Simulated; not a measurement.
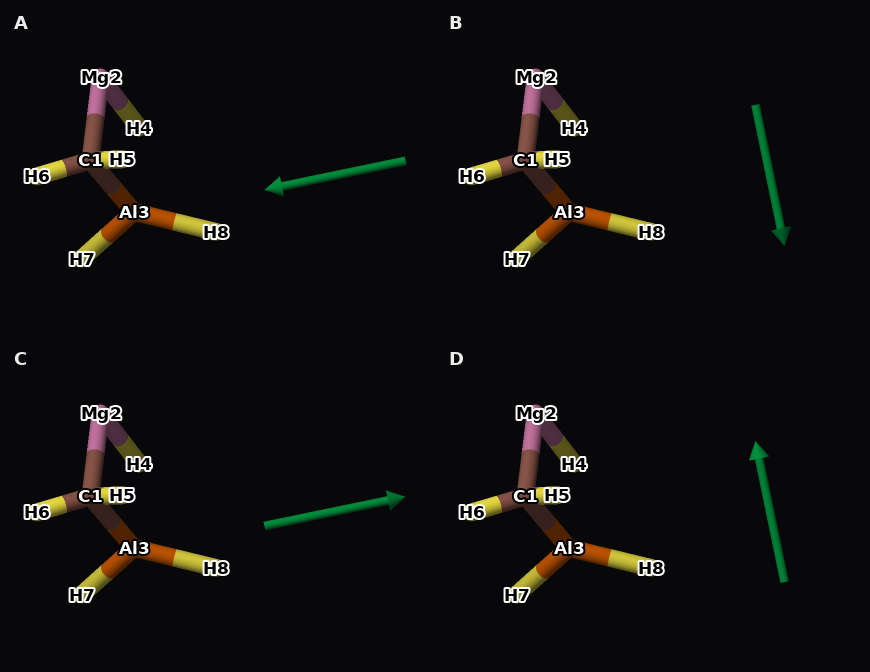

The same molecule four times, each with an arrow. Computed geometry: PBE0-D4/def2-TZVP optimisation. No frequency run is at hand to confirm it as a minimum. Method: RKS PBE0-D4/def2-TZVP.

Which arrow points along the dipole moment, from the negative to the positive end?

Answer. D. The dipole moment is 6.33 D; it points from the side of H7, H8 to the side of Mg2 (the outermost atoms at the two ends).

Cost: the PBE0-D4/def2-TZVP run behind this (8 atoms in its input) needed 67 s (wall time) on 2 threads of Arm Neoverse V1. The host was shared, so the time is rough. The program was a development build.
